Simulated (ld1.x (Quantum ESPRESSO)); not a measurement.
**Run report: Tm, pseudopotential generation**

- system: thulium (Tm, Z = 69), core [Xe] 4f12, reference valence 5d1 6s2 6p0, valence charge 3.
- method: ultrasoft potential, PBE, scalar-relativistic, made with ld1.x (Quantum ESPRESSO) 7.5

**Input**
```
 &input
   title='Tm', zed=69., rel=1, dft='PBE', iswitch=3,
   config='[Xe] 4f12 5d1 6s2 6p0',
   nld=3, rlderiv=5.05, eminld=-2.0, emaxld=5.0, deld=0.02
 /
 &inputp
   pseudotype=3, tm=.true., lloc=-1, rcloc=4.20,
   nlcc=.true., new_core_ps=.true., rcore=1.90,
   which_augfun='PSQ', rmatch_augfun_nc=.true.,
   file_pseudopw='Tm.UPF', file_wfcaegen='ae.wfc', file_wfcncgen='nc.wfc', file_beta='beta', file_chi='chi', file_wfcusgen='us.wfc'
 /
6
6S  1  0   2.00   0.00  2.80  3.05  0.0
6S  1  0   0.00   0.85  2.80  3.05  0.0
6P  2  1   0.00   0.00  4.00  4.65  0.0
6P  2  1   0.00   2.20  4.00  4.65  0.0
5D  3  2   1.00   0.00  3.40  3.70  0.0
5D  3  2   0.00   0.75  3.40  3.70  0.0
 &test
   configts(1)='5d1 6s2 6p0'
 /
```

Hardware: 1 CPU thread, shared host.

Run as:
```bash
ld1.x < Tm.in > Tm.out
```

**Log**
```
     Program LD1 v.7.5
     --------------------------- All-electron run ----------------------------

     Tm
     scalar relativistic calculation

     atomic number is 69.00
     dft =PBE   lsd =0 sic =0 latt =0  beta=0.20 tr2=1.0E-14
     Exchange-correlation= PBE
                           (   1   4   3   4   0   0   0)
     mesh =1269 r(mesh) = 101.07810 a.u. xmin = -7.00 dx = 0.01250
     1 Ry =  13.60569312 eV, c = 137.03599908

     n l     nl                  e(Ry)          e(Ha)          e(eV)
     1 0     1S 1( 2.00)     -4358.3698     -2179.1849    -59298.6417
     2 0     2S 1( 2.00)      -735.7660      -367.8830    -10010.6061
     2 1     2P 1( 6.00)      -649.6279      -324.8139     -8838.6378
     3 0     3S 1( 2.00)      -165.8262       -82.9131     -2256.1799
     3 1     3P 1( 6.00)      -139.7481       -69.8741     -1901.3703
     4 0     4S 1( 2.00)       -33.1176       -16.5588      -450.5878
     4 1     4P 1( 6.00)       -24.5410       -12.2705      -333.8978
     3 2     3D 1(10.00)      -107.5734       -53.7867     -1463.6101
     5 0     5S 1( 2.00)        -4.2380        -2.1190       -57.6612
     5 1     5P 1( 6.00)        -2.2334        -1.1167       -30.3868
     4 2     4D 1(10.00)       -13.1553        -6.5776      -178.9867
     4 3     4F 1(12.00)        -0.7031        -0.3515        -9.5660
     5 2     5D 1( 1.00)        -0.1450        -0.0725        -1.9725
     6 0     6S 1( 2.00)        -0.3301        -0.1651        -4.4918
     6 1     6P 1( 0.00)        -0.0982        -0.0491        -1.3363

     final scf error:  7.2E-15 reached in  29 iterations

     Etot =  -27134.584776 Ry,  -13567.292388 Ha, -369184.833483 eV

     Ekin =   29498.032809 Ry,   14749.016404 Ha,  401341.182129 eV
     Encl =  -66664.923321 Ry,  -33332.461660 Ha, -907022.488769 eV
     Eh   =   10601.799770 Ry,    5300.899885 Ha,  144244.834216 eV
     Exc  =    -569.494034 Ry,    -284.747017 Ha,   -7748.361060 eV

     normalization and overlap integrals

     s(1S/1S) =  1.000000  <r> =   0.0200  <r2> =    0.0005  r(max) =   0.0126
     s(2S/2S) =  1.000000  <r> =   0.0849  <r2> =    0.0085  r(max) =   0.0718
     s(2P/2P) =  1.000000  <r> =   0.0754  <r2> =    0.0069  r(max) =   0.0588
     s(3S/3S) =  1.000000  <r> =   0.2210  <r2> =    0.0558  r(max) =   0.2026
     s(3P/3P) =  1.000000  <r> =   0.2203  <r2> =    0.0563  r(max) =   0.2001
     s(4S/4S) =  1.000000  <r> =   0.4974  <r2> =    0.2793  r(max) =   0.4623
     s(4P/4P) =  1.000000  <r> =   0.5277  <r2> =    0.3169  r(max) =   0.4860
     s(3D/3D) =  1.000000  <r> =   0.1999  <r2> =    0.0469  r(max) =   0.1638
     s(5S/5S) =  1.000000  <r> =   1.2134  <r2> =    1.6581  r(max) =   1.0815
     s(5P/5P) =  1.000000  <r> =   1.4377  <r2> =    2.3551  r(max) =   1.2410
     s(4D/4D) =  1.000000  <r> =   0.5699  <r2> =    0.3770  r(max) =   0.4983
     s(4F/4F) =  1.000000  <r> =   0.7581  <r2> =    0.7640  r(max) =   0.4921
     s(5D/5D) =  1.000000  <r> =   2.8883  <r2> =   10.6263  r(max) =   1.8746
     s(6S/6S) =  1.000000  <r> =   3.7391  <r2> =   15.9473  r(max) =   3.1689
     s(6P/6P) =  1.000000  <r> =   5.4597  <r2> =   34.6531  r(max) =   4.3859

     ------------------------ End of All-electron run ------------------------

     --------------------- Generating US pseudopotential ---------------------

      Generating local potential from pseudized AE potential:
      Matching radius rcloc =   4.2000

      Local pseudo, rcloc= 4.224 Estimated cut-off energy=     3.59 Ry

      Computing core charge for nlcc:

       r > 1.92 : true rho core
      Core charge pseudized with two Bessel functions
      Integrated core pseudo-charge :  14.05
      Wfc-us  6S rcutus= 3.052  Estimated cut-off energy=    13.18 Ry
      Wfc-us  6S rcutus= 3.052  Estimated cut-off energy=     6.83 Ry
      Wfc-us  6P rcutus= 4.669  Estimated cut-off energy=     3.48 Ry
      Wfc-us  6P rcutus= 4.669  Estimated cut-off energy=     4.28 Ry
      Wfc-us  5D rcutus= 3.728  Estimated cut-off energy=     8.33 Ry
      Wfc-us  5D rcutus= 3.728  Estimated cut-off energy=     7.19 Ry

      Problem with multipole  5  2:  5  2 l3=  4     -0.0000120

     Q pseudized with Bessel functions
     Expected ecutrho=      41.6060 due to l1=  2   l2=  2

       Warning: n=1, l=0 expected 0 nodes, found 1
       Setting wfc to zero for this iteration
       (This warning will only be printed once per wavefunction)

       Zero norm: self consistency problem; state:  2 (l=  0, j=0.0)

     ------------------- End of pseudopotential generation -------------------

     --------------------------- All-electron run ----------------------------

     Tm
     scalar relativistic calculation

     atomic number is 69.00
     dft =PBE   lsd =0 sic =0 latt =0  beta=0.20 tr2=1.0E-14
     Exchange-correlation= PBE
                           (   1   4   3   4   0   0   0)
     mesh =1269 r(mesh) = 101.07810 a.u. xmin = -7.00 dx = 0.01250
     1 Ry =  13.60569312 eV, c = 137.03599908

     n l     nl                  e(Ry)          e(Ha)          e(eV)
     1 0     1S 1( 2.00)     -4358.3698     -2179.1849    -59298.6417
     2 0     2S 1( 2.00)      -735.7660      -367.8830    -10010.6061
     2 1     2P 1( 6.00)      -649.6279      -324.8139     -8838.6378
     3 0     3S 1( 2.00)      -165.8262       -82.9131     -2256.1799
     3 1     3P 1( 6.00)      -139.7481       -69.8741     -1901.3703
     4 0     4S 1( 2.00)       -33.1176       -16.5588      -450.5878
     4 1     4P 1( 6.00)       -24.5410       -12.2705      -333.8978
     3 2     3D 1(10.00)      -107.5734       -53.7867     -1463.6101
     5 0     5S 1( 2.00)        -4.2380        -2.1190       -57.6612
     5 1     5P 1( 6.00)        -2.2334        -1.1167       -30.3868
     4 2     4D 1(10.00)       -13.1553        -6.5776      -178.9867
     4 3     4F 1(12.00)        -0.7031        -0.3515        -9.5660
     5 2     5D 1( 1.00)        -0.1450        -0.0725        -1.9725
     6 0     6S 1( 2.00)        -0.3301        -0.1651        -4.4918
     6 1     6P 1( 0.00)        -0.0982        -0.0491        -1.3363

     final scf error:  7.2E-15 reached in  29 iterations

     Etot =  -27134.584776 Ry,  -13567.292388 Ha, -369184.833483 eV

     Ekin =   29498.032809 Ry,   14749.016404 Ha,  401341.182129 eV
     Encl =  -66664.923321 Ry,  -33332.461660 Ha, -907022.488769 eV
     Eh   =   10601.799770 Ry,    5300.899885 Ha,  144244.834216 eV
     Exc  =    -569.494034 Ry,    -284.747017 Ha,   -7748.361060 eV

     normalization and overlap integrals

     s(1S/1S) =  1.000000  <r> =   0.0200  <r2> =    0.0005  r(max) =   0.0126
     s(2S/2S) =  1.000000  <r> =   0.0849  <r2> =    0.0085  r(max) =   0.0718
     s(2P/2P) =  1.000000  <r> =   0.0754  <r2> =    0.0069  r(max) =   0.0588
     s(3S/3S) =  1.000000  <r> =   0.2210  <r2> =    0.0558  r(max) =   0.2026
     s(3P/3P) =  1.000000  <r> =   0.2203  <r2> =    0.0563  r(max) =   0.2001
     s(4S/4S) =  1.000000  <r> =   0.4974  <r2> =    0.2793  r(max) =   0.4623
     s(4P/4P) =  1.000000  <r> =   0.5277  <r2> =    0.3169  r(max) =   0.4860
     s(3D/3D) =  1.000000  <r> =   0.1999  <r2> =    0.0469  r(max) =   0.1638
     s(5S/5S) =  1.000000  <r> =   1.2134  <r2> =    1.6581  r(max) =   1.0815
     s(5P/5P) =  1.000000  <r> =   1.4377  <r2> =    2.3551  r(max) =   1.2410
     s(4D/4D) =  1.000000  <r> =   0.5699  <r2> =    0.3770  r(max) =   0.4983
     s(4F/4F) =  1.000000  <r> =   0.7581  <r2> =    0.7640  r(max) =   0.4921
     s(5D/5D) =  1.000000  <r> =   2.8883  <r2> =   10.6263  r(max) =   1.8746
     s(6S/6S) =  1.000000  <r> =   3.7391  <r2> =   15.9473  r(max) =   3.1689
     s(6P/6P) =  1.000000  <r> =   5.4597  <r2> =   34.6531  r(max) =   4.3859

     ------------------------ End of All-electron run ------------------------

     Computing logarithmic derivative in   5.06403

 %%%%%%%%%%%%%%%%%%%%%%%%%%%%%%%%%%%%%%%%%%%%%%%%%%%%%%%%%%%%%%%%%%%%%%%%%%%%%%
     Error in routine chargeps (1):
     negative rho
 %%%%%%%%%%%%%%%%%%%%%%%%%%%%%%%%%%%%%%%%%%%%%%%%%%%%%%%%%%%%%%%%%%%%%%%%%%%%%%

     stopping ...
```

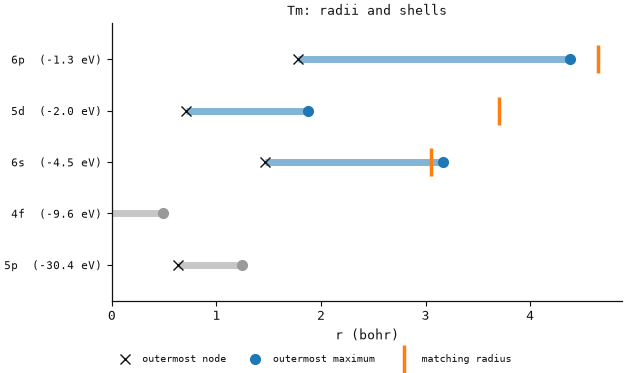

Figure 1. Outer shells of the all-electron reference atom: each bar runs from the outermost node (or the nucleus) to the outermost maximum of u(r); the tick is the radius chosen for the pseudo-wave. Shells without a tick have no pseudo-wave of their own. Levels, nodes and maxima are from ld1.x, scalar-relativistic.

- Radii against the shells: 6s: 3.05 bohr, between node and maximum; 5d: 3.70 bohr, outside the maximum; 6p: 4.65 bohr, outside the maximum.

**Outcome**

| quantity | value |
| --- | --- |
| outcome | ended with an error |
| wall time | 0.92 s |

**What went wrong**

The generator stopped with the message “chargeps: negative rho”. In words: the spherical valence density built from the smooth waves and the augmentation charge turned negative at some radius. The open f shell is frozen into the core, so the potential fits one valence alone and carries no f magnetism.
